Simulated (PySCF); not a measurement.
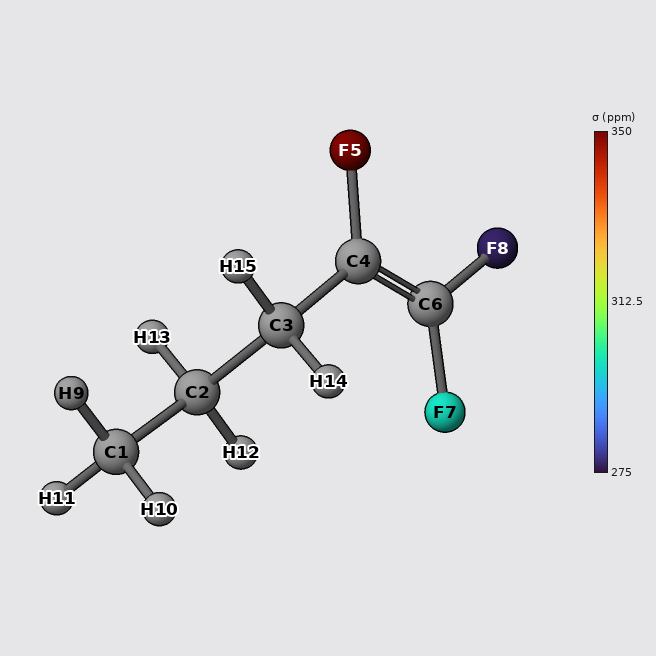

Atoms are coloured by their isotropic NMR shieldings (F only, the others grey). Geometry: an image of a reaction path computed with GFN2-xTB, not a minimum. Level of theory: GIAO PBE0/pcSseg-1 NMR shielding, non-relativistic, gas phase (PySCF 2.14.0).

Give the isotropic NMR shieldings of the F atoms atom by atom.

```
atom  σ (ppm)
  F5    349.3
  F7    299.0
  F8    276.9
```

Time and hardware: the PBE0/pcSseg-1 NMR shielding run behind this (15 atoms in its input) took 53 s (wall time) on one thread (processor not recorded).
